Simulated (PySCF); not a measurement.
**HBS (hydrogen boron sulfide) at CAM-B3LYP/def2-TZVPPD**

Aim: the energy change on altering one bond length of HBS (hydrogen boron sulfide) at CAM-B3LYP/def2-TZVPPD, from 2 runs. 

The calculation is run with PySCF 2.14.0.

1 further run of the same task is left out (set aside as unsound or not needed). Runs told in other sessions of the task aren't counted.

### 1 The structure to begin with

The species is HBS (3 atoms), meant as a singlet with charge 0. As SMILES, `B=S`. The shape is that of a GFN2-xTB optimisation.

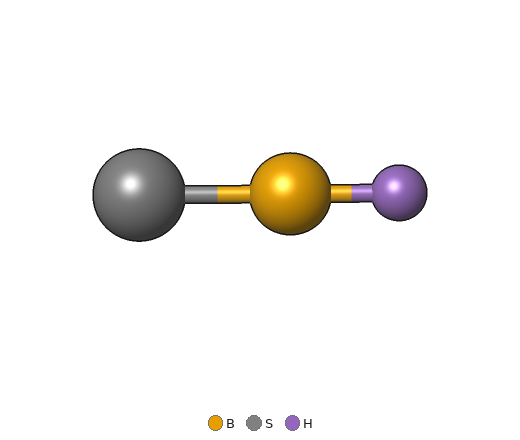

The structure, seen from a chosen angle (boron amber, sulfur grey, hydrogen purple).

### 2 The energy at CAM-B3LYP/def2-TZVPPD

input.py

```python
from pyscf import gto, dft

mol = gto.Mole()
mol.atom = '''
B     -0.077535    -0.030425     0.269362
S      0.747047     0.276864    -2.607180
H     -0.669530    -0.246439     2.337799
'''
mol.max_memory = 1860
mol.charge = 0
mol.spin = 0
mol.basis = 'def2-tzvppd'
mol.unit = 'bohr'
mol.verbose = 3
mol.build()

myscf = dft.RKS(mol, xc='cam-b3lyp')
myscf.grids.level = 5
myscf.conv_tol = 1e-10
myscf.kernel()
if not myscf.converged:
    myscf = myscf.newton().run(myscf.mo_coeff, myscf.mo_occ)

energy = myscf.e_tot
print(f'total energy: {energy:.8f} hartree')
```

Command:

```console
OMP_NUM_THREADS=1 python input.py
```

Log:

```text
converged SCF energy = -423.660924105091
total energy: -423.66092411 hartree
```

Wall time 14 s (1 thread of Arm Neoverse V1, shared host); peak memory 0.51 GiB.

### 3 The distorted shape

start.xyz

```xyz
3
BHS
B      0.005967     0.001049    -0.021667
S      0.442317     0.163659    -1.543867
H     -0.354300    -0.130410     1.237110
```

calc.py

```python
from pyscf import gto, dft

system = gto.M(
    atom='start.xyz',
    spin=0,
    verbose=3,
    charge=0,
    max_memory=1860,
    basis='def2-tzvppd',
)

calc0 = dft.RKS(system)
calc0.xc = 'cam-b3lyp'
calc0.grids.level = 5
calc0.conv_tol = 1e-10
calc0.kernel()
if not calc0.converged:
    calc0 = calc0.newton().run(calc0.mo_coeff, calc0.mo_occ)

energy = calc0.e_tot
print('E(%s) = %.9f' % ('CAM-B3LYP', energy))
```

Command:

```console
OMP_NUM_THREADS=1 python calc.py
```

Log:

```text
converged SCF energy = -423.652658167248
E(CAM-B3LYP) = -423.652658167
```

Wall time 14 s (1 thread of Arm Neoverse V1, shared host); peak memory 0.51 GiB.

### 4 Results

At CAM-B3LYP/def2-TZVPPD:

| quantity | value |
| --- | --- |
| first shape: total energy | -423.66092 Eh |
| first shape: dipole moment | 1.49 D |
| first shape: HOMO energy | -9.83 eV |
| first shape: LUMO energy | -0.14 eV |
| first shape: HOMO–LUMO gap | 9.68 eV |
| distorted shape: total energy | -423.65266 Eh |
| distorted shape: dipole moment | 1.43 D |
| distorted shape: HOMO energy | -9.87 eV |
| distorted shape: LUMO energy | -0.15 eV |
| distorted shape: HOMO–LUMO gap | 9.72 eV |
| energy change with the B1–H3 bond stretched from 1.144 to 1.316 Å | 0.225 eV |

With the B1–H3 bond stretched from 1.144 to 1.316 Å the energy rises by 0.22 eV (5.2 kcal/mol). The first shape isn't relaxed at this level, so the change isn't measured from a minimum. Mulliken charges (first shape) run from -0.25 on S2 to +0.14 on B1; in a basis this large or diffuse they mean little.
